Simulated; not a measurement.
**Molecular dynamics, with input and output: Tl₁₂O (part 1 of 3)**

The run: molecular dynamics of Tl₁₂O (defect cell, 13 atoms in the cell). Method and program: DFT PBE-D3(BJ), scalar-relativistic, plane waves, PAW, no spin polarisation.

It belongs to a series of runs on one base structure; here: dynamics from the start. Figures and captions count atoms from 1; the log counts them from 0 in places.

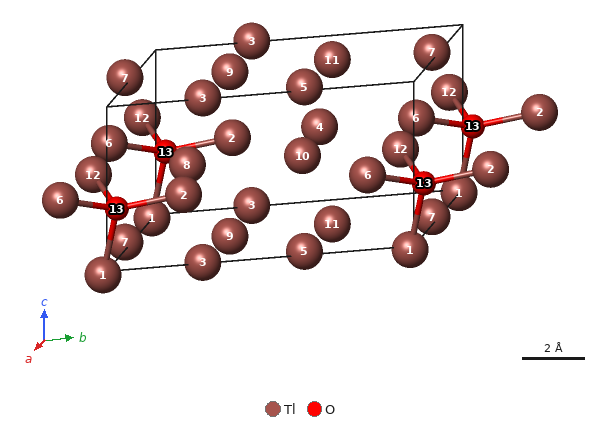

Fig. 1: The structure as given in the input (ball-and-stick view of the cell of the calculation, seen slightly off an axis; atoms are numbered from 1 in the order of the input).

### Key numbers

- outcome: finished
- mean temperature over the second half: 1043 K
- trajectory: 230 steps, 230 fs
- ensemble: nvt_langevin
- temperature in the input: 1200.0 K
- time step: 1 fs
- electrons treated: 162
- potential energy (free energy of the electrons) (last step): −137898.3745 eV
- Fermi energy (last step): 10.587 eV
- largest force (length of the vector) (last step): 1.663 eV/Å
- hardware: 1 thread of Intel Xeon (Sapphire Rapids), 16 GiB of memory available, shared host
- wall time: 12 min
- peak memory: 0.75 GiB

### Notes

Spin–orbit coupling is left out, which matters for Tl. The k-point mesh is coarse for a cell of this size, so the results may not be converged. So short a trajectory is not equilibrated. The logged temperature at the start can lie below the typed one, since it is counted over all degrees of freedom.

### The input
```yaml
crystal:
  lattice:
    - [6.92, 0.0, 0.0]
    - [-5.19, 8.989344, 0.0]
    - [0.0, 0.0, 5.53254]
  atoms:
    - { symbol: Tl, position: [-0.01195571, -0.01437201, -0.02361115] }
    - { symbol: Tl, position: [0.213533, 0.28373257, 0.4967577] }
    - { symbol: Tl, position: [-0.0336657, 0.30720035, -0.00461833] }
    - { symbol: Tl, position: [0.14981606, 0.55740585, 0.49936208] }
    - { symbol: Tl, position: [-0.0424249, 0.63671901, 0.00876178] }
    - { symbol: Tl, position: [0.18714662, 0.87864894, 0.51540071] }
    - { symbol: Tl, position: [0.48333887, -0.02345162, 0.00253326] }
    - { symbol: Tl, position: [0.63544787, 0.20425935, 0.49062595] }
    - { symbol: Tl, position: [0.48726522, 0.31907181, -0.01289495] }
    - { symbol: Tl, position: [0.68804586, 0.58740487, 0.50515433] }
    - { symbol: Tl, position: [0.48435468, 0.65205921, 0.00901851] }
    - { symbol: Tl, position: [0.68210285, 0.90562144, 0.49321558] }
    - { symbol: O, position: [0.07282126, 0.04391083, 0.39982363] }
basis:
  ecutwfc: 420.0
kpoints:
  mp_grid: { grid: [2, 1, 2] }
hamiltonian:
  xc: pbe
  dispersion: d3bj
scf:
  occupations: { method: fermi_dirac, width: 0.1 }
  lower_state_search: "off"
md:
  timestep: 1
  n_steps: 230
  ensemble: nvt_langevin
  temperature: 1200.0
  initial_velocities: maxwell_boltzmann
  seed: 568510
  friction: 0.005
```

Command:
```bash
dft run input.yaml --threads 1 --pin off --max-ram 3072MiB --backend cpu --events-out ev --progress --plain --runs-dir out
```

### Output
```
Warning: md: disabling space-group detection — thermal motion breaks the input geometry's symmetry, so no spatial operation reduces the k-mesh or symmetrises the density; time reversal is kept, so that k and −k are solved as one point where they differ and the mesh holds both, and exact exchange and, on two spinor components, a DFT+U term hold to it where the run has them: on two components no moment then forms, and a state that bears one, which a typed moment (crystal.atoms[].spin; refused beside efield: under a hybrid functional) reaches, can lie lower, under hf by electronvolts; crystal.symmetry.detect: false (a key that needs symmetry detection or time reversal refuses this as the deck is read) with time_reversal: false beside it drops time reversal too
Engine: dft, x86_64-unknown-linux-gnu
Pseudopotentials: kind: paw
Pseudopotential: Tl, paw, valence charge 13, recommended cutoff 420 eV (normal), Tl.paw
Pseudopotential: O, paw, valence charge 6, recommended cutoff 420 eV (normal), O.paw
Functional definition: PBE
  parameter kappa = 0.804
  parameter beta = 0.06672455060314922
  exchange = pbe_x(kappa = kappa, mu = beta*pi^2/3)
  correlation = pbe_c(beta = beta)
Crystal: 13 atoms, lattice volume = 344.159 Å³
Basis set: ecut = 420 eV, 6729 PW (Γ), exchange–correlation on 96×144×80 points (8 copies of the dense FFT grid, shifted against one another)
Bands: 98, of which v1, the nominal top of the filled ones, is band 81 counted from 1 (80 counted from 0)
Symmetry: 1 space group operations
k-points: 4
Non-local potential: Tl, projectors of the file, l = 0: 2, l = 1: 2, l = 2: 2, l = 3: 1
Non-local potential: O, projectors of the file, l = 0: 2, l = 1: 2, l = 2: 1
PAW form: soft (Blöchl's): semilocal exchange-correlation on the pseudo side does not see the compensation charge
PAW one-centre angular grid: Tl, 590 points (default); XC on 64 Gauss nodes
PAW one-centre angular grid: O, 110 points (default); XC on 64 Gauss nodes
Initial density: superposition of atomic densities (neutral atoms: chi_scale 0, normalization atom), corrected by the library's trained network
Initial wavefunctions: pseudopotential atomic-orbital guess
Functional: x = pbe(κ = 0.804, μ = 0.2195149727645171), c = pbe(β = 0.06672455060314922)
SCF iter   1: F=—  HF=-137899.820641 eV  |F-HF|=—  |Δ(HF+E_count)|=         —  Δρ=4.14e-3  dr2=1.59e-1  ethr=1.77e-3  ⟨swp⟩=6.2  Hψ=1358  notcnv=0  defer=2
preconditioner: auto → Resta (q_TF=auto, 2.406 Å⁻¹)  ε∞=5.1  [insulator: Δε(μ)=0.435 eV  Ē_g=12.621 eV  σ=0.100 eV  W_gap=0.79  n_scr=82 (ndim 8)  ℏωp=25.5 eV  f_vac=0.000  D(μ)=2.11/eV (n_scr^D=6)  ε∞_Penn≈5.1]
SCF iter   2: F=—  HF=-137899.799166 eV  |F-HF|=—  |Δ(HF+E_count)|=   2.15e-2  Δρ=2.15e-3  dr2=3.47e-2  ethr=9.79e-5  ⟨swp⟩=1.2  Hψ=453  notcnv=0  defer=3
SCF iter   3: F=—  HF=-137899.792072 eV  |F-HF|=—  |Δ(HF+E_count)|=   7.09e-3  Δρ=4.83e-4  dr2=1.35e-3  ethr=2.14e-5  ⟨swp⟩=2.0  Hψ=428  notcnv=0  defer=3
SCF iter   4: F=—  HF=-137899.792118 eV  |F-HF|=—  |Δ(HF+E_count)|=   4.54e-5  Δρ=1.19e-4  dr2=7.67e-5  ethr=8.35e-7  ⟨swp⟩=3.0  Hψ=794  notcnv=0  defer=3
SCF iter   5: F=—  HF=-137899.792107 eV  |F-HF|=—  |Δ(HF+E_count)|=   1.07e-5  Δρ=2.70e-5  dr2=4.98e-6  ethr=4.73e-8  ⟨swp⟩=3.0  Hψ=773  notcnv=0  defer=3
SCF iter   6: F=—  HF=-137899.792269 eV  |F-HF|=—  |Δ(HF+E_count)|=   1.62e-4  Δρ=6.91e-6  dr2=2.22e-7  ethr=3.08e-9  ⟨swp⟩=3.0  Hψ=792  notcnv=0  defer=3
SCF iter   7: F=—  HF=-137899.792269 eV  |F-HF|=—  |Δ(HF+E_count)|=   5.92e-8  Δρ=1.93e-6  dr2=2.45e-8  ethr=1.37e-10  ⟨swp⟩=3.0  Hψ=857  notcnv=0  defer=3
SCF iter   8: F=-137899.792269 eV  HF=-137899.792269 eV  |F-HF|=1.57e-9  |Δ(HF+E_count)|=   4.74e-9  Δρ=6.13e-7  dr2=3.14e-9  ethr=8.02e-12  ⟨swp⟩=4.0  Hψ=1113  notcnv=0
SCF 1 converged in 8 iterations: F = -137899.792269 eV  dr2 = 3.14e-9
  greatest PAW one-centre occupation: 0.965 electrons in one spin orbital (limit 2), on the Tl atom at site 0 (counted from 0), in its partial waves of l = 2
md step     0: t =     0.00 fs  T =  1107.7 K  F+E_penalty+E_count = -137899.79226950 eV  E_kin = 1.861344 eV  (8 SCF iters)
Initial density: handed on by an earlier stage of this run
Initial wavefunctions: those handed on with the density
iter 1 solved again at ethr=9.50e-7 eV; its pass at ethr=3.10e-3 eV (dr2=1.54e-3 eV) is discarded
SCF iter   1: F=—  HF=-137899.790904 eV  |F-HF|=—  |Δ(HF+E_count)|=         —  Δρ=6.13e-4  dr2=1.38e-3  ethr=9.50e-7  ⟨swp⟩=2.8  Hψ=1966  notcnv=0
preconditioner: auto → Resta (q_TF=auto, 2.406 Å⁻¹)  ε∞=5.1  [insulator: Δε(μ)=0.381 eV  Ē_g=12.619 eV  σ=0.100 eV  W_gap=0.74  n_scr=82 (ndim 8)  ℏωp=25.5 eV  f_vac=0.000  D(μ)=2.37/eV (n_scr^D=6)  ε∞_Penn≈5.1]
SCF iter   2: F=—  HF=-137899.790557 eV  |F-HF|=—  |Δ(HF+E_count)|=   3.47e-4  Δρ=2.62e-4  dr2=2.16e-4  ethr=8.52e-7  ⟨swp⟩=2.0  Hψ=711  notcnv=0
SCF iter   3: F=—  HF=-137899.790497 eV  |F-HF|=—  |Δ(HF+E_count)|=   5.95e-5  Δρ=4.22e-5  dr2=4.32e-6  ethr=1.33e-7  ⟨swp⟩=2.0  Hψ=716  notcnv=0
SCF iter   4: F=—  HF=-137899.790635 eV  |F-HF|=—  |Δ(HF+E_count)|=   1.38e-4  Δρ=8.33e-6  dr2=3.16e-7  ethr=2.66e-9  ⟨swp⟩=2.0  Hψ=716  notcnv=0
SCF iter   5: F=—  HF=-137899.790635 eV  |F-HF|=—  |Δ(HF+E_count)|=   3.94e-8  Δρ=2.29e-6  dr2=3.03e-8  ethr=1.95e-10  ⟨swp⟩=2.0  Hψ=717  notcnv=0
SCF iter   6: F=-137899.790635 eV  HF=-137899.790635 eV  |F-HF|=9.02e-10  |Δ(HF+E_count)|=   6.55e-9  Δρ=6.17e-7  dr2=2.96e-9  ethr=8.02e-12  ⟨swp⟩=4.0  Hψ=1112  notcnv=0
SCF 2 converged in 6 iterations: F = -137899.790635 eV  dr2 = 2.96e-9
md step     1: t =     1.00 fs  T =  1182.2 K  F+E_penalty+E_count = -137899.79063484 eV  E_kin = 1.986464 eV  (6 SCF iters)
[... from here on the SCF iterations and repeated set-up lines of each step are left out, up to the last step ...]
SCF 3 converged in 6 iterations: F = -137899.787783 eV  dr2 = 3.18e-9
md step     2: t =     2.00 fs  T =  1161.6 K  F+E_penalty+E_count = -137899.78778317 eV  E_kin = 1.951931 eV  (6 SCF iters)
md step     3: t =     3.00 fs  T =  1105.1 K  F+E_penalty+E_count = -137899.78368804 eV  E_kin = 1.856944 eV  (6 SCF iters)
md step     4: t =     4.00 fs  T =  1085.2 K  F+E_penalty+E_count = -137899.77853750 eV  E_kin = 1.823590 eV  (6 SCF iters)
md step     5: t =     5.00 fs  T =  1140.6 K  F+E_penalty+E_count = -137899.77228231 eV  E_kin = 1.916666 eV  (3 SCF iters)
md step     6: t =     6.00 fs  T =  1150.4 K  F+E_penalty+E_count = -137899.76468589 eV  E_kin = 1.933067 eV  (3 SCF iters)
md step     7: t =     7.00 fs  T =  1175.1 K  F+E_penalty+E_count = -137899.75627341 eV  E_kin = 1.974665 eV  (4 SCF iters)
md step     8: t =     8.00 fs  T =  1161.8 K  F+E_penalty+E_count = -137899.74712611 eV  E_kin = 1.952286 eV  (3 SCF iters)
md step     9: t =     9.00 fs  T =  1171.7 K  F+E_penalty+E_count = -137899.73699812 eV  E_kin = 1.968916 eV  (3 SCF iters)
md step    10: t =    10.00 fs  T =  1170.3 K  F+E_penalty+E_count = -137899.72612409 eV  E_kin = 1.966532 eV  (6 SCF iters)
md step    11: t =    11.00 fs  T =  1230.4 K  F+E_penalty+E_count = -137899.71406476 eV  E_kin = 2.067596 eV  (3 SCF iters)
md step    12: t =    12.00 fs  T =  1222.2 K  F+E_penalty+E_count = -137899.70046383 eV  E_kin = 2.053833 eV  (4 SCF iters)
md step    13: t =    13.00 fs  T =  1241.7 K  F+E_penalty+E_count = -137899.68512057 eV  E_kin = 2.086471 eV  (3 SCF iters)
md step    14: t =    14.00 fs  T =  1285.0 K  F+E_penalty+E_count = -137899.66800726 eV  E_kin = 2.159226 eV  (4 SCF iters)
md step    15: t =    15.00 fs  T =  1257.0 K  F+E_penalty+E_count = -137899.64999780 eV  E_kin = 2.112210 eV  (4 SCF iters)
md step    16: t =    16.00 fs  T =  1254.1 K  F+E_penalty+E_count = -137899.63156561 eV  E_kin = 2.107435 eV  (3 SCF iters)
md step    17: t =    17.00 fs  T =  1240.4 K  F+E_penalty+E_count = -137899.61287215 eV  E_kin = 2.084427 eV  (3 SCF iters)
md step    18: t =    18.00 fs  T =  1262.0 K  F+E_penalty+E_count = -137899.59378827 eV  E_kin = 2.120596 eV  (3 SCF iters)
md step    19: t =    19.00 fs  T =  1280.1 K  F+E_penalty+E_count = -137899.57496243 eV  E_kin = 2.150973 eV  (4 SCF iters)
md step    20: t =    20.00 fs  T =  1220.6 K  F+E_penalty+E_count = -137899.55753609 eV  E_kin = 2.051122 eV  (6 SCF iters)
md step    21: t =    21.00 fs  T =  1240.7 K  F+E_penalty+E_count = -137899.54106483 eV  E_kin = 2.084844 eV  (4 SCF iters)
md step    22: t =    22.00 fs  T =  1225.0 K  F+E_penalty+E_count = -137899.52521113 eV  E_kin = 2.058492 eV  (3 SCF iters)
md step    23: t =    23.00 fs  T =  1279.0 K  F+E_penalty+E_count = -137899.50967361 eV  E_kin = 2.149129 eV  (3 SCF iters)
md step    24: t =    24.00 fs  T =  1280.9 K  F+E_penalty+E_count = -137899.49321388 eV  E_kin = 2.152338 eV  (3 SCF iters)
md step    25: t =    25.00 fs  T =  1277.5 K  F+E_penalty+E_count = -137899.47589117 eV  E_kin = 2.146739 eV  (3 SCF iters)
md step    26: t =    26.00 fs  T =  1231.0 K  F+E_penalty+E_count = -137899.45861633 eV  E_kin = 2.068494 eV  (3 SCF iters)
md step    27: t =    27.00 fs  T =  1166.7 K  F+E_penalty+E_count = -137899.44239981 eV  E_kin = 1.960527 eV  (4 SCF iters)
md step    28: t =    28.00 fs  T =  1190.4 K  F+E_penalty+E_count = -137899.42826123 eV  E_kin = 2.000367 eV  (4 SCF iters)
md step    29: t =    29.00 fs  T =  1205.8 K  F+E_penalty+E_count = -137899.41593317 eV  E_kin = 2.026139 eV  (3 SCF iters)
md step    30: t =    30.00 fs  T =  1194.0 K  F+E_penalty+E_count = -137899.40459182 eV  E_kin = 2.006422 eV  (6 SCF iters)
md step    31: t =    31.00 fs  T =  1127.1 K  F+E_penalty+E_count = -137899.39396615 eV  E_kin = 1.894037 eV  (4 SCF iters)
md step    32: t =    32.00 fs  T =  1146.0 K  F+E_penalty+E_count = -137899.38439282 eV  E_kin = 1.925706 eV  (3 SCF iters)
md step    33: t =    33.00 fs  T =  1151.5 K  F+E_penalty+E_count = -137899.37622628 eV  E_kin = 1.934963 eV  (4 SCF iters)
md step    34: t =    34.00 fs  T =  1231.0 K  F+E_penalty+E_count = -137899.36912273 eV  E_kin = 2.068499 eV  (3 SCF iters)
md step    35: t =    35.00 fs  T =  1271.9 K  F+E_penalty+E_count = -137899.36292501 eV  E_kin = 2.137331 eV  (3 SCF iters)
md step    36: t =    36.00 fs  T =  1326.1 K  F+E_penalty+E_count = -137899.35768015 eV  E_kin = 2.228394 eV  (4 SCF iters)
md step    37: t =    37.00 fs  T =  1312.1 K  F+E_penalty+E_count = -137899.35285281 eV  E_kin = 2.204854 eV  (4 SCF iters)
md step    38: t =    38.00 fs  T =  1260.1 K  F+E_penalty+E_count = -137899.34809841 eV  E_kin = 2.117398 eV  (3 SCF iters)
md step    39: t =    39.00 fs  T =  1187.2 K  F+E_penalty+E_count = -137899.34346216 eV  E_kin = 1.995025 eV  (4 SCF iters)
md step    40: t =    40.00 fs  T =  1115.8 K  F+E_penalty+E_count = -137899.33850918 eV  E_kin = 1.874977 eV  (6 SCF iters)
md step    41: t =    41.00 fs  T =  1160.5 K  F+E_penalty+E_count = -137899.33237062 eV  E_kin = 1.950150 eV  (3 SCF iters)
md step    42: t =    42.00 fs  T =  1171.1 K  F+E_penalty+E_count = -137899.32507947 eV  E_kin = 1.967874 eV  (3 SCF iters)
md step    43: t =    43.00 fs  T =  1190.0 K  F+E_penalty+E_count = -137899.31687803 eV  E_kin = 1.999608 eV  (4 SCF iters)
md step    44: t =    44.00 fs  T =  1223.2 K  F+E_penalty+E_count = -137899.30728231 eV  E_kin = 2.055483 eV  (4 SCF iters)
md step    45: t =    45.00 fs  T =  1216.3 K  F+E_penalty+E_count = -137899.29594276 eV  E_kin = 2.043860 eV  (4 SCF iters)
md step    46: t =    46.00 fs  T =  1139.5 K  F+E_penalty+E_count = -137899.28318075 eV  E_kin = 1.914842 eV  (3 SCF iters)
md step    47: t =    47.00 fs  T =  1137.5 K  F+E_penalty+E_count = -137899.26912055 eV  E_kin = 1.911473 eV  (4 SCF iters)
md step    48: t =    48.00 fs  T =  1131.9 K  F+E_penalty+E_count = -137899.25400752 eV  E_kin = 1.902061 eV  (4 SCF iters)
md step    49: t =    49.00 fs  T =  1118.2 K  F+E_penalty+E_count = -137899.23832749 eV  E_kin = 1.879031 eV  (4 SCF iters)
md step    50: t =    50.00 fs  T =  1105.1 K  F+E_penalty+E_count = -137899.22141042 eV  E_kin = 1.857069 eV  (6 SCF iters)
md step    51: t =    51.00 fs  T =  1075.6 K  F+E_penalty+E_count = -137899.20301332 eV  E_kin = 1.807357 eV  (4 SCF iters)
md step    52: t =    52.00 fs  T =  1076.1 K  F+E_penalty+E_count = -137899.18278850 eV  E_kin = 1.808226 eV  (4 SCF iters)
md step    53: t =    53.00 fs  T =  1051.8 K  F+E_penalty+E_count = -137899.15963764 eV  E_kin = 1.767437 eV  (5 SCF iters)
md step    54: t =    54.00 fs  T =  1063.5 K  F+E_penalty+E_count = -137899.13346558 eV  E_kin = 1.787006 eV  (5 SCF iters)
md step    55: t =    55.00 fs  T =  1004.6 K  F+E_penalty+E_count = -137899.10608912 eV  E_kin = 1.688142 eV  (5 SCF iters)
md step    56: t =    56.00 fs  T =   950.0 K  F+E_penalty+E_count = -137899.07875280 eV  E_kin = 1.596316 eV  (4 SCF iters)
md step    57: t =    57.00 fs  T =   910.5 K  F+E_penalty+E_count = -137899.05132007 eV  E_kin = 1.529958 eV  (4 SCF iters)
md step    58: t =    58.00 fs  T =   940.3 K  F+E_penalty+E_count = -137899.02393444 eV  E_kin = 1.580018 eV  (3 SCF iters)
md step    59: t =    59.00 fs  T =   974.6 K  F+E_penalty+E_count = -137898.99682380 eV  E_kin = 1.637641 eV  (3 SCF iters)
```
